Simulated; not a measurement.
## Geometry relaxation, with input and output: CF₃

The run: geometry relaxation of CF₃, multiplicity 2. Method and program: PBE0/def2-SVP, UKS.

Figures and captions count atoms from 1; the log counts them from 0 in places.

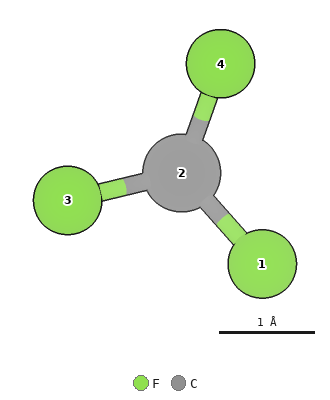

**Figure 1.** The starting structure (ball-and-stick view, seen on its broad side; atoms are numbered from 1 in the order of the input). Bond lengths as drawn: C–F 1.33 Å.

### Input file
```yaml
crystal:
  periodic: [false, false, false]
  atoms:
    - {symbol: F, position_ang: [1.065570, -0.767260, 1.152000]}
    - {symbol: C, position_ang: [0.662650, -0.397300, -0.054910]}
    - {symbol: F, position_ang: [1.596070, 0.361280, -0.610920]}
    - {symbol: F, position_ang: [0.478560, -1.476610, -0.801220]}
basis:
  gaussian:
    orbitals: def2-SVP
hamiltonian:
  xc: pbe0
magnetization:
  spin_polarized: true
  initial_magnetization: 1
relax: {}
```

Launched with:
```bash
dft run input.yaml --threads 1 --pin off --max-ram 3480MiB --events-out events.jsonl --progress --plain --runs-dir runs
```

### Log
```
The last accepted step is kept in runs//last_step.txt (removed where the run ends without a failure and the disk answers)
Functional definition: PBE0
  name "PBE0"
  parameter a = 0.25
  parameter kappa = 0.804
  parameter beta = 0.06672455060314922
  exchange = (1 - a)*pbe_x(kappa = kappa, mu = beta*pi^2/3) + a*exact_x
  correlation = pbe_c(beta = beta)
590 factors; integrals over basis functions are off by at most 2.3e-4 eV
mean field evaluation 1: about -9168.1456 eV, gradient 2.3e1 eV
mean field evaluation 2: about -9166.8832 eV, gradient 3.1e1 eV
mean field evaluation 4: about -9169.6581 eV, gradient 3.1e-1 eV
mean field evaluation 8: about -9169.6949 eV, gradient 3.5e-2 eV
mean field evaluation 16: about -9169.6949 eV, gradient 1.7e-5 eV
mean field -9169.69487161 eV, -336.9800710892 hartree, gradient 1.7e-5 eV, S^2 0.751651; 0 other end points of the search recorded, 0 dependent functions left out
the calculation of the forces begins
reference -9169.69488058 eV, -336.9800714190 hartree; 17, 16 occupied and 39, 40 virtual orbitals, 590 factors
relax step   1: F+E_penalty+E_count = -9169.69487161 eV  Δ(F+E_penalty+E_count) = +0.000e0 eV  max|allowed force component| = 1.717e0 eV/Å  Δτ_max = 0.0000 Å  (26 SCF iters, accepted)
these checks for a lower state are left out or cut short: starts, cluster_reference, orbital_swaps, neighbouring_geometries, increment
590 factors; integrals over basis functions are off by at most 2.6e-4 eV
mean field -9169.74514822 eV, -336.9819187205 hartree, gradient 2.6e-5 eV, S^2 0.751616; 0 other end points of the search recorded, 0 dependent functions left out
the calculation of the forces begins
reference -9169.74515709 eV, -336.9819190465 hartree; 17, 16 occupied and 39, 40 virtual orbitals, 590 factors
relax step   2: F+E_penalty+E_count = -9169.74514822 eV  Δ(F+E_penalty+E_count) = -5.028e-2 eV  max|allowed force component| = 3.748e-1 eV/Å  Δτ_max = 0.0443 Å  (28 SCF iters, accepted)
these checks for a lower state are left out or cut short: starts, cluster_reference, orbital_swaps, neighbouring_geometries, increment
590 factors; integrals over basis functions are off by at most 2.6e-4 eV
mean field -9169.74896005 eV, -336.9820588026 hartree, gradient 2.6e-5 eV, S^2 0.751601; 0 other end points of the search recorded, 0 dependent functions left out
the calculation of the forces begins
reference -9169.74896895 eV, -336.9820591300 hartree; 17, 16 occupied and 39, 40 virtual orbitals, 590 factors
relax step   3: F+E_penalty+E_count = -9169.74896005 eV  Δ(F+E_penalty+E_count) = -3.812e-3 eV  max|allowed force component| = 1.059e-1 eV/Å  Δτ_max = 0.0055 Å  (30 SCF iters, accepted)
these checks for a lower state are left out or cut short: starts, cluster_reference, orbital_swaps, neighbouring_geometries, increment
590 factors; integrals over basis functions are off by at most 2.6e-4 eV
mean field evaluation 32: about -9169.7119 eV, gradient 2.1e-3 eV
mean field -9169.74821247 eV, -336.9820313297 hartree, gradient 2.6e-5 eV, S^2 0.751596; 0 other end points of the search recorded, 0 dependent functions left out
the calculation of the forces begins
reference -9169.74822141 eV, -336.9820316582 hartree; 17, 16 occupied and 39, 40 virtual orbitals, 590 factors
relax step   4: F+E_penalty+E_count = -9169.74821247 eV  Δ(F+E_penalty+E_count) = +7.476e-4 eV  max|allowed force component| = 2.028e-1 eV/Å  Δτ_max = 0.0065 Å  (30 SCF iters, rejected (line search))
these checks for a lower state are left out or cut short: starts, cluster_reference, orbital_swaps, neighbouring_geometries, increment
590 factors; integrals over basis functions are off by at most 2.6e-4 eV
mean field -9169.74928108 eV, -336.9820706006 hartree, gradient 8.3e-6 eV, S^2 0.751596; 0 other end points of the search recorded, 0 dependent functions left out
the calculation of the forces begins
reference -9169.74929001 eV, -336.9820709284 hartree; 17, 16 occupied and 39, 40 virtual orbitals, 590 factors
relax step   5: F+E_penalty+E_count = -9169.74928108 eV  Δ(F+E_penalty+E_count) = -3.210e-4 eV  max|allowed force component| = 1.015e-3 eV/Å  Δτ_max = 0.0021 Å  (24 SCF iters, accepted)
```

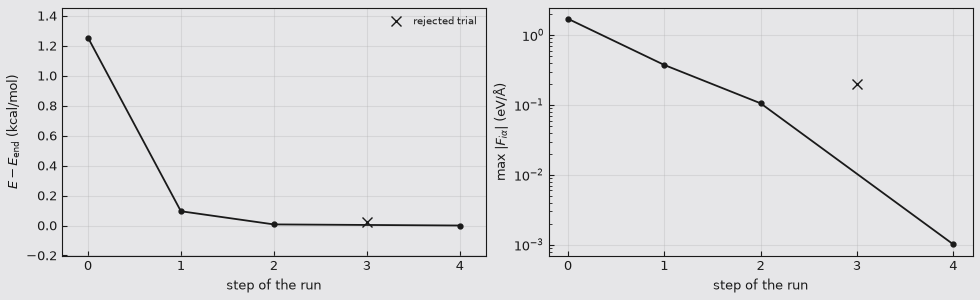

**Figure 2.** Progress of the relaxation, step by step (the first geometry is step 0 here and step 1 in the log).

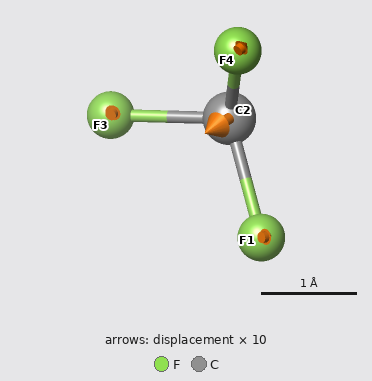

**Figure 3.** The starting structure with the displacements as orange arrows, magnified 10 times (ball-and-stick view, seen at a tilt). The two geometries are laid on each other by the best rigid fit. C2 moves most after the best rigid fit: 0.043 Å. Largest moves by element: C 0.043 Å, F 0.015 Å. Among the contacts that change: C2–F3 1.325 → 1.310 Å. Among the angles that change: F1–C2–F3 109.1° → 111.5°. The energy falls by 1.25 kcal/mol in 4 geometry steps. Largest force component: 1.7 eV/Å at the start, 0.001 eV/Å at the end. The line search rejected the trial step at point 3 (counted from 0) and went back. (Atoms are counted from 1 in the order of the input.)

```
590 factors; integrals over basis functions are off by at most 2.6e-4 eV
mean field -9169.74928108 eV, -336.9820706006 hartree, gradient 8.3e-6 eV, S^2 0.751596; 1 other end points of the search recorded, 0 dependent functions left out
the calculation of the forces begins
reference -9169.74929001 eV, -336.9820709284 hartree; 17, 16 occupied and 39, 40 virtual orbitals, 590 factors
Total energy: -9169.74929001 eV, -336.9820709284 hartree
Atom 0 at     1.053452    -0.760377     1.156733 Å, force     0.000356    -0.000326     0.001006 eV/Å
Atom 1 at     0.699182    -0.419190    -0.057929 Å, force    -0.001015     0.000622     0.000071 eV/Å
Atom 2 at     1.585542     0.371546    -0.611484 Å, force     0.000788     0.000610    -0.000460 eV/Å
Atom 3 at     0.464674    -1.471870    -0.802369 Å, force    -0.000129    -0.000906    -0.000616 eV/Å
Dipole moment:    -0.040805     0.024460     0.003380 e Å
```

### Trajectory as extended XYZ (Å, eV, eV/Å), 5 frames, from step=1 to step=5
```
4
Properties=species:S:1:pos:R:3:forces:R:3 step=1 energy=-9169.69487
F     1.0656   -0.7673    1.1520   -0.5780   0.3855  -0.3288
C     0.6626   -0.3973   -0.0549    1.7170  -1.0283  -0.1417
F     1.5961    0.3613   -0.6109   -0.7393   0.0426   0.2067
F     0.4786   -1.4766   -0.8012   -0.3998   0.6003   0.2638
4
Properties=species:S:1:pos:R:3:forces:R:3 step=2 energy=-9169.74515
F     1.0531   -0.7610    1.1642   -0.0507   0.0696  -0.3748
C     0.7005   -0.4200   -0.0580    0.1349  -0.0803  -0.0108
F     1.5884    0.3778   -0.6146   -0.2128  -0.2753   0.1639
F     0.4608   -1.4767   -0.8066    0.1286   0.2859   0.2217
4
Properties=species:S:1:pos:R:3:forces:R:3 step=3 energy=-9169.74896
F     1.0534   -0.7606    1.1588   -0.0164   0.0209  -0.1059
C     0.6994   -0.4193   -0.0579    0.0444  -0.0264  -0.0036
F     1.5864    0.3732   -0.6123   -0.0623  -0.0767   0.0466
F     0.4637   -1.4732   -0.8035    0.0343   0.0821   0.0629
4
Properties=species:S:1:pos:R:3:forces:R:3 step=4 energy=-9169.74821 accepted=F
F     1.0552   -0.7612    1.1545   -0.0672   0.0375   0.0321
C     0.6938   -0.4160   -0.0575    0.2028  -0.1218  -0.0169
F     1.5864    0.3688   -0.6108   -0.0558   0.0617  -0.0056
F     0.4674   -1.4715   -0.8013   -0.0797   0.0225  -0.0095
4
Properties=species:S:1:pos:R:3:forces:R:3 step=5 energy=-9169.74928
F     1.0535   -0.7604    1.1567    0.0004  -0.0003   0.0010
C     0.6992   -0.4192   -0.0579   -0.0010   0.0006   0.0001
F     1.5855    0.3715   -0.6115    0.0008   0.0006  -0.0005
F     0.4647   -1.4719   -0.8024   -0.0001  -0.0009  -0.0006
```

### Key numbers

| quantity | value |
| --- | --- |
| outcome | converged |
| total energy | −336.982071 hartree |
| basis functions | 56 |
| largest force | 0.001 eV/Å |
| ⟨S²⟩ | 0.752 |
| SCF solution under orbital rotations | stable |
| dipole moment | 0.23 D |
| hardware | 1 thread of Arm Neoverse V2, 24 GiB of memory available, shared host |
| wall time | 9.6 s |
| peak memory | 0.13 GiB |
